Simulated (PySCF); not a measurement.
# C5H7F3O: magnetic properties

What do calculations give for the magnetic properties of C5H7F3O (`CC(=O)CCC(F)(F)F`)?

Programs: PySCF 2.14.0, with routines of our own; each step states its level. All values are computed. Atoms count from 0.

## Step 1: The system as given

16 atoms, charge 0, multiplicity 1; geometry from: GFN2-xTB.

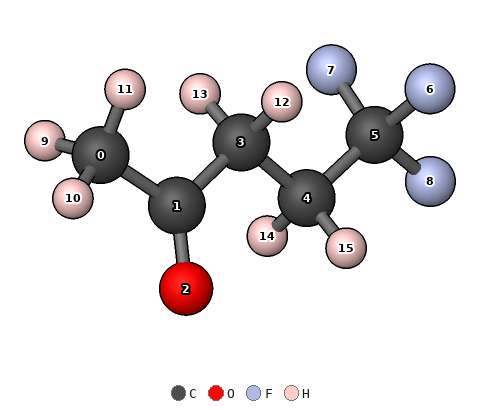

The starting geometry (carbon dark grey, oxygen red, fluorine light blue, hydrogen pink).

## Step 2: Magnetic properties: GIAO BHandHLYP/pcSseg-1

Job settings and geometry (Å):

```
{"job": {"kind": "mag", "xc": "BHandHLYP", "basis": "pcSseg-1", "isotopologues": 0}, "charge": 0, "multiplicity": 1}
C      2.622955     0.226715     0.347442
C      1.333694     0.097165    -0.417581
O      1.280370    -0.016809    -1.613066
C      0.090478     0.109904     0.456802
C     -1.159383    -0.258207    -0.340235
C     -2.399722    -0.158131     0.519454
F     -2.614917     1.089521     0.967457
F     -2.329534    -0.939888     1.610647
F     -3.507302    -0.523986    -0.140236
H      2.889278    -0.753866     0.739561
H      3.418975     0.556958    -0.313975
H      2.518518     0.910883     1.184345
H     -0.016308     1.116289     0.871428
H      0.229920    -0.578719     1.292710
H     -1.088716    -1.280648    -0.714728
H     -1.275905     0.411764    -1.193953
```

Level: GIAO BHandHLYP/pcSseg-1 magnetisability, rotational g tensor and spin-rotation constants, non-relativistic, gas phase.

On the command line:

```sh
> OMP_NUM_THREADS=1 python excited_run.py task.json out
```

The driver reads the jobs from task.json and runs them one after another.

The program printed:

```text
coarse grid: 14120 points
cycle   1  E = -568.8842430055  dE =  1.559e+00  |g| = 1.159e+00  |ddm| = 3.448e+00
cycle   2  E = -568.7334347375  dE =  1.508e-01  |g| = 1.546e+00  |ddm| = 1.938e+00
cycle   3  E = -569.1311362957  dE = -3.977e-01  |g| = 1.735e-01  |ddm| = 1.354e+00
cycle   4  E = -569.1360423593  dE = -4.906e-03  |g| = 7.739e-02  |ddm| = 1.474e-01
cycle   5  E = -569.1370692350  dE = -1.027e-03  |g| = 1.301e-02  |ddm| = 6.808e-02
cycle   6  E = -569.1371027347  dE = -3.350e-05  |g| = 3.771e-03  |ddm| = 1.224e-02
cycle   7  E = -569.1371062984  dE = -3.564e-06  |g| = 9.528e-04  |ddm| = 6.023e-03
final grid: 139664 points
cycle   8  E = -569.1980152031  dE = -2.251e-05  |g| = 4.727e-03  |ddm| = 1.428e-02
cycle   9  E = -569.1980144853  dE =  7.178e-07  |g| = 5.348e-03  |ddm| = 6.225e-03
cycle  10  E = -569.1980193504  dE = -4.865e-06  |g| = 7.017e-04  |ddm| = 3.537e-03
cycle  11  E = -569.1980194320  dE = -8.160e-08  |g| = 2.456e-04  |ddm| = 6.487e-04
cycle  12  E = -569.1980194419  dE = -9.848e-09  |g| = 6.812e-05  |ddm| = 2.394e-04
cycle  13  E = -569.1980194428  dE = -9.588e-10  |g| = 1.184e-05  |ddm| = 5.019e-05
converged SCF energy = -569.1980194428

Magnetisability tensor (1e-30 J/T^2)
    -1210.89        0.12      -11.59
        0.12    -1292.07       23.33
      -11.59       23.33    -1011.46
isotropic -1171.47   principal values   -1294.01  -1211.54  -1008.87
isotropic susceptibility -70.548 1e-6 cm^3/mol

Inertial axes            a          b          c
rot. const./GHz      3.5391     0.7511     0.7035
chi total           -72.079    -61.662    -77.903
chi diamagnetic    -419.172  -1591.747  -1704.410
chi paramagnetic    347.094   1530.086   1626.508
quadrupole/D A       -3.673     -1.120      4.793
g nuclear            0.5419     0.5282     0.5309
g electronic        -0.5771    -0.5399    -0.5376
g total             -0.0352    -0.0117    -0.0067

Spin-rotation constants (kHz, H = +C I.J)
atom  isotope        aa         bb         cc
  6    19F        5.338      0.760      0.600
  7    19F        5.347      0.701      0.679
  8    19F        3.811      1.011      0.792
  9     1H       -0.389     -0.075      0.009
 10     1H        0.033     -0.072     -0.074
 11     1H       -0.396     -0.006     -0.051
 12     1H       -0.347     -0.067     -0.003
 13     1H       -0.360     -0.026     -0.035
 14     1H       -0.357     -0.071      0.000
 15     1H       -0.347     -0.027     -0.037
  0    13C*       0.471      0.127      0.126
  1    13C*       2.057      0.382      0.151
  2    17O*      -2.431     -0.810     -0.013
  3    13C*       0.503      0.150      0.128
  4    13C*       0.555      0.125      0.121
  5    13C*       1.054      0.233      0.224
* in the singly substituted isotopologue
```

Wall time 53 s (1 thread of Intel Xeon Platinum 8259CL at 2.50GHz, shared host); peak memory 0.84 GiB.

In short:

| quantity | value |
| --- | --- |
| magnetisability | -1171·10⁻³⁰ J/T² |
| molar susceptibility | -70.5·10⁻⁶ cm³/mol |
| rotational g (a, b, c) | -0.0352, -0.0117, -0.0067 |

## Step 3: Magnetic properties: GIAO KT1/6-311G**

Settings changed since step 2:

```diff
@@ -1,2 +1,2 @@
-{"job": {"kind": "mag", "xc": "BHandHLYP", "basis": "pcSseg-1", "isotopologues": 0}, "charge": 0, "multiplicity": 1}
+{"job": {"kind": "mag", "xc": "KT1", "basis": "6-311G**"}, "charge": 0, "multiplicity": 1}
 C      2.622955     0.226715     0.347442
```

Level: GIAO KT1/6-311G** magnetisability, rotational g tensor and spin-rotation constants, non-relativistic, gas phase.

The program printed:

```text
coarse grid: 14120 points
cycle   1  E = -575.4534720996  dE =  1.266e+00  |g| = 1.265e+00  |ddm| = 3.240e+00
cycle   2  E = -574.2856141189  dE =  1.168e+00  |g| = 2.737e+00  |ddm| = 4.942e+00
cycle   3  E = -575.6766015062  dE = -1.391e+00  |g| = 5.169e-01  |ddm| = 4.433e+00
cycle   4  E = -575.7307345797  dE = -5.413e-02  |g| = 1.463e-01  |ddm| = 5.603e-01
cycle   5  E = -575.7337231411  dE = -2.989e-03  |g| = 5.625e-02  |ddm| = 1.171e-01
cycle   6  E = -575.7343698817  dE = -6.467e-04  |g| = 1.273e-02  |ddm| = 4.263e-02
cycle   7  E = -575.7344047544  dE = -3.487e-05  |g| = 3.159e-03  |ddm| = 1.151e-02
cycle   8  E = -575.7344067437  dE = -1.989e-06  |g| = 8.123e-04  |ddm| = 3.596e-03
final grid: 139664 points
cycle   9  E = -575.7594772346  dE = -3.954e-04  |g| = 5.149e-02  |ddm| = 6.255e-02
cycle  10  E = -575.7586215755  dE =  8.557e-04  |g| = 8.880e-02  |ddm| = 8.477e-02
cycle  11  E = -575.7598381825  dE = -1.217e-03  |g| = 1.004e-02  |ddm| = 6.048e-02
cycle  12  E = -575.7598535209  dE = -1.534e-05  |g| = 4.589e-03  |ddm| = 1.437e-02
cycle  13  E = -575.7598572528  dE = -3.732e-06  |g| = 1.089e-03  |ddm| = 4.197e-03
cycle  14  E = -575.7598575443  dE = -2.915e-07  |g| = 8.139e-05  |ddm| = 9.981e-04
cycle  15  E = -575.7598575458  dE = -1.539e-09  |g| = 2.924e-05  |ddm| = 1.174e-04
cycle  16  E = -575.7598575460  dE = -1.444e-10  |g| = 1.032e-05  |ddm| = 3.075e-05
converged SCF energy = -575.7598575460

Magnetisability tensor (1e-30 J/T^2)
    -1192.06       -0.03      -12.74
       -0.03    -1266.54       23.30
      -12.74       23.30     -987.14
isotropic -1148.58   principal values   -1268.48  -1192.82   -984.43
isotropic susceptibility -69.169 1e-6 cm^3/mol

Inertial axes            a          b          c
rot. const./GHz      3.5391     0.7511     0.7035
chi total           -70.898    -60.242    -76.368
chi diamagnetic    -418.290  -1590.332  -1702.443
chi paramagnetic    347.392   1530.090   1626.076
quadrupole/D A       -2.757     -1.110      3.867
g nuclear            0.5419     0.5282     0.5309
g electronic        -0.5776    -0.5399    -0.5374
g total             -0.0357    -0.0117    -0.0066

Spin-rotation constants (kHz, H = +C I.J)
atom  isotope        aa         bb         cc
  6    19F        5.700      0.882      0.716
  7    19F        5.708      0.839      0.793
  8    19F        4.299      1.125      0.917
  9     1H       -0.404     -0.076      0.012
 10     1H        0.031     -0.073     -0.078
 11     1H       -0.407     -0.005     -0.050
 12     1H       -0.359     -0.066      0.000
 13     1H       -0.371     -0.023     -0.034
 14     1H       -0.369     -0.073      0.001
 15     1H       -0.358     -0.026     -0.038
  0    13C*       0.435      0.119      0.120
  1    13C*       1.816      0.346      0.152
  2    17O*      -2.199     -0.731     -0.022
  3    13C*       0.486      0.145      0.125
  4    13C*       0.537      0.121      0.115
  5    13C*       1.067      0.226      0.217
* in the singly substituted isotopologue
```

Run time: 87 s. Hardware: 1 thread of Intel Xeon Platinum 8259CL at 2.50GHz, shared host; peak memory 0.7 GiB.

Key values:

```
              quantity                      value
       magnetisability           -1149·10⁻³⁰ J/T²
  molar susceptibility         -69.2·10⁻⁶ cm³/mol
rotational g (a, b, c)  -0.0357, -0.0117, -0.0066
```

## Step 4: Magnetic properties side by side

```
                  level  ξ (10⁻³⁰ J/T²)     g(a)     g(b)  gap (eV)  functions  time
GIAO BHandHLYP/pcSseg-1           -1171  -0.0352  -0.0117      9.89        188  53 s
      GIAO KT1/6-311G**           -1149  -0.0357  -0.0117      4.41        204  87 s
```

## Step 5: Results

| quantity | value |
| --- | --- |
| magnetisability (step 2, GIAO BHandHLYP/pcSseg-1) | -1171·10⁻³⁰ J/T² |
| molar susceptibility (step 2, GIAO BHandHLYP/pcSseg-1) | -70.5·10⁻⁶ cm³/mol |
| rotational g (a, b, c) (step 2, GIAO BHandHLYP/pcSseg-1) | -0.0352, -0.0117, -0.0067 |
| magnetisability over the levels | -1171 to -1149·10⁻³⁰ J/T² |

What this shows: The magnetisability spreads by 2.0 % over 2 levels, from GIAO BHandHLYP/pcSseg-1 (53 s) to GIAO KT1/6-311G** (87 s); the runs took 53 s to 87 s. Two levels can agree by chance, so this spread shows no convergence. Vibrational averaging and real surroundings are missing from these values.
